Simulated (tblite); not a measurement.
**Geometry relaxation, with input and output: C7H11FN2 (part 1 of 4)**

C7H11FN2, computed with GFN2-xTB geometry optimisation, gas phase (tblite 0.8.0).

It belongs to a series of runs on one base structure; here: H on C replaced by NH2.

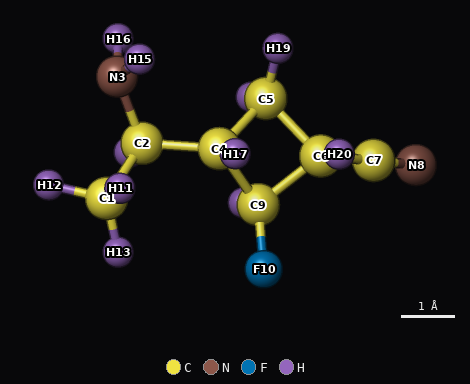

**Figure 1.** The input geometry (ball-and-stick view, seen at a tilt; atoms are numbered from 1 in the order of the input).

Input file
```
{"job": {"kind": "relax", "xc": "GFN2-xTB", "basis": "xTB"}, "charge": 0, "multiplicity": 1}
C     -1.886400    -1.278800     0.869300
C     -1.333100    -0.319600    -0.174900
N     -2.234300     0.799600    -0.201600
C      0.004700     0.137800     0.323600
C      0.753300     1.104100    -0.564700
C      1.980100     0.499000     0.119200
C      3.189900     0.488400    -0.687400
N      4.159700     0.463900    -1.312700
C      1.183300    -0.802900    -0.015000
F      1.480000    -1.748200     0.913400
H     -1.956900    -0.748400     1.859800
H     -2.973200    -1.423600     0.569600
H     -1.335000    -2.216300     0.944000
H     -1.267000    -0.825300    -1.157000
H     -2.136400     1.469100     0.594800
H     -2.238600     1.278200    -1.119000
H      0.059900     0.418800     1.397500
H      0.737900     0.768600    -1.610900
H      0.590000     2.178900    -0.351000
H      2.053100     0.908600     1.135300
H      1.160000    -1.135000    -1.068600
```

The first line tells a small driver script what to run in tblite; the rest is the geometry in Å.

Launched with:
```bash
OMP_NUM_THREADS=1 python <driver script> task.json out
```

Log
```
step      E/eV     max force
  0    -845.64820    2.632
  1    -845.99867    2.843
  2    -845.94446    8.024
  3    -846.28294    1.168
  4    -846.37079    1.152
  5    -846.44624    0.881
  6    -846.48776    0.505
  7    -846.53010    0.441
  8    -846.56045    0.470
  9    -846.58633    0.413
 10    -846.61036    0.375
 11    -846.63473    0.369
 12    -846.65559    0.250
 13    -846.66938    0.258
 14    -846.67793    0.218
 15    -846.68555    0.208
 16    -846.69336    0.203
 17    -846.70072    0.199
 18    -846.70740    0.175
 19    -846.71410    0.208
 20    -846.72152    0.245
 21    -846.72933    0.216
 22    -846.73622    0.162
 23    -846.74165    0.168
 24    -846.74659    0.158
 25    -846.75194    0.172
 26    -846.75769    0.170
 27    -846.76406    0.158
 28    -846.77179    0.203
 29    -846.78130    0.245
 30    -846.79124    0.244
 31    -846.80002    0.192
 32    -846.80736    0.215
 33    -846.81383    0.202
 34    -846.81509    0.566
 35    -846.82331    0.150
 36    -846.82734    0.175
 37    -846.83497    0.175
 38    -846.83849    0.214
 39    -846.84279    0.122
 40    -846.84493    0.106
 41    -846.84705    0.102
 42    -846.84893    0.148
 43    -846.85116    0.107
 44    -846.85262    0.091
 45    -846.85377    0.124
 46    -846.85502    0.104
 47    -846.85627    0.098
 48    -846.85725    0.086
 49    -846.85802    0.068
 50    -846.85884    0.074
 51    -846.85975    0.080
 52    -846.86096    0.094
 53    -846.86242    0.092
 54    -846.86429    0.115
 55    -846.86627    0.119
 56    -846.86806    0.194
 57    -846.86934    0.094
 58    -846.87048    0.066
 59    -846.87118    0.062
 60    -846.87155    0.039
 61    -846.87197    0.048
 62    -846.87235    0.052
 63    -846.87268    0.041
 64    -846.87295    0.028
 65    -846.87315    0.029
 66    -846.87334    0.031
 67    -846.87355    0.036
 68    -846.87378    0.035
 69    -846.87404    0.035
 70    -846.87433    0.040
 71    -846.87465    0.050
 72    -846.87499    0.055
 73    -846.87525    0.046
 74    -846.87542    0.029
 75    -846.87553    0.027
 76    -846.87561    0.021
 77    -846.87569    0.021
 78    -846.87575    0.023
 79    -846.87579    0.019
 80    -846.87582    0.012
 81    -846.87586    0.013
 82    -846.87589    0.012
 83    -846.87593    0.017
 84    -846.87596    0.013
 85    -846.87600    0.013
 86    -846.87604    0.016
 87    -846.87609    0.018
 88    -846.87615    0.025
 89    -846.87620    0.020
 90    -846.87625    0.016
 91    -846.87630    0.020
 92    -846.87635    0.027
 93    -846.87641    0.036
 94    -846.87650    0.036
 95    -846.87658    0.026
 96    -846.87664    0.016
 97    -846.87668    0.018
 98    -846.87673    0.028
 99    -846.87678    0.027
100    -846.87685    0.026
101    -846.87689    0.013
102    -846.87692    0.013
103    -846.87694    0.011
104    -846.87696    0.008
```

Trajectory as extended XYZ (Å, eV, eV/Å), 39 of the 105 frames kept, from step=0 to step=104
```
21
Properties=species:S:1:pos:R:3:forces:R:3 step=0 energy=-845.64820
C    -1.8864   -1.2788    0.8693   -2.0410   0.1610   0.4050
C    -1.3331   -0.3196   -0.1749   -0.3580  -0.0960   1.2450
N    -2.2343    0.7996   -0.2016   -1.0780   1.2980  -0.7910
C     0.0047    0.1378    0.3236   -0.0550  -1.3680  -1.0970
C     0.7533    1.1041   -0.5647    0.2050   1.8070   0.7760
C     1.9801    0.4990    0.1192    1.8320   0.0950  -1.8870
C     3.1899    0.4884   -0.6874    1.1130   0.3460   0.2240
N     4.1597    0.4639   -1.3127   -1.2230  -0.0230   0.5820
C     1.1833   -0.8029   -0.0150    0.0060   0.7030   1.7650
F     1.4800   -1.7482    0.9134    0.0450  -0.6430  -0.3250
H    -1.9569   -0.7484    1.8598    0.3550  -0.6790  -0.8800
H    -2.9732   -1.4236    0.5696    1.2650  -0.3960   0.4250
H    -1.3350   -2.2163    0.9440   -0.2350   0.2720   0.0380
H    -1.2670   -0.8253   -1.1570   -0.0860   0.4350   0.3560
H    -2.1364    1.4691    0.5948    0.1400  -0.8900  -1.1410
H    -2.2386    1.2782   -1.1190    0.1360  -0.1170   1.0370
H     0.0599    0.4188    1.3975   -0.4600  -0.2210  -0.7610
H     0.7379    0.7686   -1.6109   -0.2950   0.8270   0.2820
H     0.5900    2.1789   -0.3510    0.0490  -0.4920  -0.7200
H     2.0531    0.9086    1.1353    0.5430  -0.4720  -0.3840
H     1.1600   -1.1350   -1.0686    0.1430  -0.5490   0.8500
21
Properties=species:S:1:pos:R:3:forces:R:3 step=3 energy=-846.28294
C    -1.9399   -1.2803    0.8836    0.4510  -0.0490  -0.1790
C    -1.3675   -0.3191   -0.1407   -0.0930   0.0350  -0.2280
N    -2.2734    0.8157   -0.2175   -0.3720  -0.5430  -0.2810
C     0.0072    0.1047    0.2951   -0.2860   0.3260   0.0500
C     0.7680    1.1374   -0.5454   -0.0510  -0.0770   0.0440
C     2.0226    0.5113    0.0741   -0.1810  -0.0110   0.2620
C     3.2179    0.5052   -0.6647    1.0610   0.1500  -0.4660
N     4.1571    0.4622   -1.3191   -0.0990   0.0150   0.0770
C     1.1951   -0.7820    0.0337    0.3340  -0.3070  -0.1790
F     1.4833   -1.7785    0.9037    0.0960  -0.2040   0.0800
H    -1.9444   -0.7748    1.8338   -0.0290  -0.0210   0.4450
H    -2.9454   -1.4488    0.5830   -0.7520  -0.5340  -0.0150
H    -1.3537   -2.1960    0.9454   -0.1820   0.0720   0.0080
H    -1.2752   -0.8025   -1.1327   -0.3040   0.1850   0.2740
H    -2.1302    1.4426    0.5537    0.0520   0.2500   0.1070
H    -2.2303    1.2903   -1.1000    0.1550   0.3120  -0.1350
H     0.0357    0.4059    1.3554   -0.3200  -0.0730  -0.2510
H     0.7227    0.8173   -1.5910   -0.1730   0.6450   0.0040
H     0.5883    2.1837   -0.3781   -0.0370   0.3340  -0.1430
H     2.0855    0.8823    1.1049    0.5760  -0.1870  -0.1960
H     1.1676   -1.1596   -1.0136    0.1560  -0.3190   0.7210
21
Properties=species:S:1:pos:R:3:forces:R:3 step=5 energy=-846.44624
C    -1.9462   -1.2812    0.8812   -0.3150   0.0250   0.0320
C    -1.3856   -0.3164   -0.1403    0.0680   0.0720  -0.0620
N    -2.3074    0.7998   -0.2297   -0.0680   0.3060  -0.1600
C    -0.0011    0.1083    0.2847    0.0290   0.0380  -0.0480
C     0.7711    1.1453   -0.5359   -0.0660   0.2490  -0.0070
C     2.0311    0.5136    0.0674    0.3860  -0.1560  -0.2280
C     3.2581    0.5202   -0.6647   -0.6480   0.0210   0.2480
N     4.1759    0.4617   -1.3338    0.7700   0.0260  -0.4280
C     1.2129   -0.7860    0.0471   -0.1750  -0.0040   0.1670
F     1.4904   -1.8001    0.9061    0.0980   0.0790   0.2350
H    -1.9419   -0.7873    1.8464   -0.1240  -0.0730   0.1780
H    -2.9697   -1.4868    0.5897   -0.0710  -0.2320   0.1620
H    -1.3678   -2.1885    0.9461    0.0960  -0.2230  -0.0330
H    -1.2953   -0.7868   -1.1135   -0.2460  -0.2040  -0.3600
H    -2.1276    1.4409    0.5376   -0.1580  -0.0100  -0.0690
H    -2.2181    1.3119   -1.1020    0.0890  -0.0330   0.1230
H     0.0084    0.3985    1.3302   -0.2160   0.1190   0.2980
H     0.7076    0.8711   -1.5849   -0.0620   0.3000  -0.2330
H     0.5859    2.2043   -0.3945    0.0500   0.0410   0.0990
H     2.1306    0.8634    1.0863    0.4250   0.0560   0.2710
H     1.1796   -1.1890   -0.9598    0.1370  -0.3970  -0.1830
21
Properties=species:S:1:pos:R:3:forces:R:3 step=8 energy=-846.56045
C    -1.9732   -1.2861    0.8855    0.0640  -0.1020   0.0260
C    -1.4059   -0.3125   -0.1508   -0.1290  -0.1400  -0.0030
N    -2.3336    0.8088   -0.2493    0.2580   0.0010   0.0360
C    -0.0066    0.1173    0.2787   -0.0140  -0.0930   0.0400
C     0.7766    1.1673   -0.5312    0.1470  -0.0750   0.0060
C     2.0600    0.5070    0.0534   -0.1140   0.0470  -0.0120
C     3.2865    0.5271   -0.6892    0.0770  -0.2180  -0.4090
N     4.2206    0.4694   -1.3519   -0.2620   0.1250   0.2950
C     1.2142   -0.7926    0.0643    0.0270   0.0430  -0.1160
F     1.5056   -1.8015    0.9386   -0.0370   0.4000   0.2220
H    -1.9569   -0.8095    1.8700   -0.1640  -0.1190  -0.1820
H    -2.9975   -1.5429    0.6143    0.1620   0.0550   0.1230
H    -1.3756   -2.1961    0.9415   -0.0410   0.0990  -0.0580
H    -1.3417   -0.7940   -1.1317   -0.1280  -0.0640  -0.0270
H    -2.1471    1.4418    0.5202   -0.2040   0.0520   0.1000
H    -2.1971    1.3330   -1.1022    0.0520   0.0390  -0.1450
H    -0.0389    0.4052    1.3352   -0.0170   0.0620  -0.0350
H     0.6891    0.9520   -1.6002    0.0790   0.0310   0.0660
H     0.5911    2.2299   -0.3905    0.1320  -0.0700   0.3240
H     2.2175    0.8490    1.0860    0.1210  -0.0480  -0.2210
H     1.2041   -1.2557   -0.9271   -0.0070  -0.0230  -0.0290
21
Properties=species:S:1:pos:R:3:forces:R:3 step=11 energy=-846.63473
C    -1.9818   -1.2984    0.8856    0.0910   0.0600  -0.1270
C    -1.4229   -0.3242   -0.1600    0.1140   0.1130   0.0250
N    -2.3160    0.8216   -0.2624   -0.1170  -0.0800  -0.0560
C    -0.0117    0.1126    0.2756   -0.0200  -0.0030  -0.1610
C     0.7892    1.1746   -0.5253   -0.1830  -0.0340   0.0930
C     2.0686    0.5005    0.0342   -0.1050  -0.0860  -0.1450
C     3.2745    0.5017   -0.7398   -0.0360   0.0100   0.0280
N     4.2444    0.4906   -1.3447    0.0050   0.0030  -0.0810
C     1.2141   -0.7913    0.0618    0.0410   0.0040   0.0770
F     1.5109   -1.7400    0.9963   -0.0150   0.1360   0.1380
H    -1.9909   -0.8355    1.8677    0.0410   0.0630   0.0360
H    -2.9997   -1.5714    0.6445   -0.1300  -0.0100  -0.1480
H    -1.3780   -2.1979    0.9302    0.0870  -0.0370  -0.0050
H    -1.3906   -0.8115   -1.1498    0.0090   0.0950   0.2670
H    -2.1909    1.4491    0.5251   -0.0400  -0.0760  -0.0220
H    -2.1746    1.3461   -1.1167    0.1010  -0.0070   0.0360
H    -0.0686    0.4186    1.3362    0.1010  -0.1250  -0.3320
H     0.6916    1.0037   -1.6036    0.0750  -0.0090   0.1760
H     0.6164    2.2318   -0.3345    0.1010  -0.0630   0.2290
H     2.2892    0.8368    1.0599   -0.0530  -0.0790  -0.2790
H     1.2179   -1.3004   -0.9167   -0.0690   0.1240   0.2530
21
Properties=species:S:1:pos:R:3:forces:R:3 step=14 energy=-846.67793
C    -1.9857   -1.3030    0.8779   -0.0580   0.0110   0.0500
C    -1.4305   -0.3211   -0.1608   -0.0320   0.0110  -0.0100
N    -2.3200    0.8231   -0.2769   -0.1320  -0.0130  -0.0150
C    -0.0165    0.1067    0.2558   -0.0080   0.0540   0.0220
C     0.7845    1.1792   -0.5122    0.0360   0.0630  -0.0490
C     2.0670    0.4892    0.0024    0.0530  -0.0390  -0.0360
C     3.2686    0.4867   -0.7762   -0.0300   0.0720  -0.0060
N     4.2578    0.5056   -1.3478    0.0420  -0.0430  -0.1620
C     1.2156   -0.7893    0.0733   -0.1000  -0.0570   0.0730
F     1.5136   -1.6848    1.0548    0.0060  -0.0220   0.1340
H    -2.0074   -0.8489    1.8653    0.0960   0.0730   0.0240
H    -3.0077   -1.5919    0.6472    0.0520   0.0590  -0.2030
H    -1.3721   -2.1984    0.9211    0.0490   0.0240  -0.0120
H    -1.4224   -0.8136   -1.1363    0.0960  -0.0380  -0.0890
H    -2.2266    1.4423    0.5218   -0.0240  -0.0700  -0.0270
H    -2.1459    1.3559   -1.1213    0.0780  -0.0160   0.0820
H    -0.0790    0.4133    1.3023    0.0830  -0.0320   0.1310
H     0.6986    1.0438   -1.5881   -0.0560   0.0390  -0.0970
H     0.6441    2.2279   -0.2689   -0.0170   0.0080   0.1310
H     2.3350    0.8184    1.0099   -0.0830   0.0430   0.0530
H     1.2200   -1.3241   -0.8795   -0.0520  -0.1270   0.0080
21
Properties=species:S:1:pos:R:3:forces:R:3 step=16 energy=-846.69336
C    -1.9891   -1.3027    0.8777    0.0540   0.0040   0.0010
C    -1.4345   -0.3174   -0.1620   -0.0640  -0.1110  -0.0140
N    -2.3352    0.8192   -0.2837    0.0480  -0.0510   0.0110
C    -0.0191    0.1104    0.2500    0.0040  -0.0050   0.1370
C     0.7837    1.1846   -0.5112    0.1140  -0.0250  -0.0240
C     2.0681    0.4815   -0.0109   -0.0020   0.0440   0.0700
C     3.2702    0.4888   -0.7906    0.1020  -0.0270  -0.1200
N     4.2616    0.5063   -1.3624   -0.1770  -0.0230  -0.0330
C     1.2091   -0.7941    0.0837    0.0430   0.0010  -0.0500
F     1.5146   -1.6688    1.0858   -0.0650   0.0540   0.0150
H    -2.0031   -0.8456    1.8675    0.0060  -0.0100  -0.0900
H    -3.0086   -1.5938    0.6274    0.1420   0.0840  -0.0660
H    -1.3654   -2.1962    0.9174   -0.0520   0.1090  -0.0030
H    -1.4232   -0.8153   -1.1351    0.0870  -0.0280  -0.1000
H    -2.2399    1.4330    0.5182   -0.0700  -0.0320   0.0350
H    -2.1285    1.3583   -1.1154    0.0290   0.0350  -0.0030
H    -0.0738    0.4066    1.2979    0.0240   0.0450   0.1970
H     0.6961    1.0610   -1.5889   -0.0850   0.1030  -0.0590
H     0.6521    2.2275   -0.2351   -0.0170  -0.0190   0.0170
H     2.3411    0.8148    0.9946   -0.0660   0.0360   0.0600
H     1.2150   -1.3414   -0.8613   -0.0540  -0.1850   0.0210
21
Properties=species:S:1:pos:R:3:forces:R:3 step=19 energy=-846.71410
C    -1.9848   -1.2990    0.8728    0.0640   0.0320  -0.1040
C    -1.4357   -0.3214   -0.1665    0.1950   0.0690  -0.0220
N    -2.3440    0.8097   -0.2925    0.1470  -0.0070  -0.0380
C    -0.0197    0.1145    0.2580    0.0670  -0.0200   0.0060
C     0.7890    1.1882   -0.5101   -0.0930  -0.0240   0.0830
C     2.0698    0.4745   -0.0223   -0.0140   0.0090   0.0030
C     3.2665    0.4857   -0.8148   -0.1000  -0.0730   0.0640
N     4.2518    0.5038   -1.3943   -0.0510  -0.0120  -0.1140
C     1.2045   -0.7997    0.0911    0.0550   0.0280   0.0000
F     1.5062   -1.6379    1.1275   -0.0420   0.0120  -0.0630
H    -1.9982   -0.8395    1.8595   -0.0740  -0.0060  -0.0550
H    -2.9936   -1.5828    0.5926   -0.0290  -0.0110   0.0650
H    -1.3589   -2.1847    0.9127    0.0110  -0.0520   0.0230
H    -1.4101   -0.8210   -1.1445    0.0730   0.0570   0.0580
H    -2.2684    1.4146    0.5198   -0.0790  -0.0770   0.0220
H    -2.1032    1.3633   -1.1063   -0.0200   0.0450  -0.0140
H    -0.0613    0.4037    1.3156   -0.0520   0.0210  -0.0580
H     0.6831    1.0925   -1.5937   -0.0640   0.1010   0.1440
H     0.6622    2.2203   -0.1887    0.0120  -0.0140  -0.1330
H     2.3361    0.8164    0.9837    0.0160  -0.0210  -0.0030
H     1.1995   -1.3842   -0.8360   -0.0210  -0.0550   0.1370
```

Time and hardware: the GFN2-xTB geometry optimisation behind this (21 atoms in its input) took 0.66 s of wall time on one thread of Arm Neoverse V2, with a peak memory of 0.18 GiB. The host was shared with other jobs.
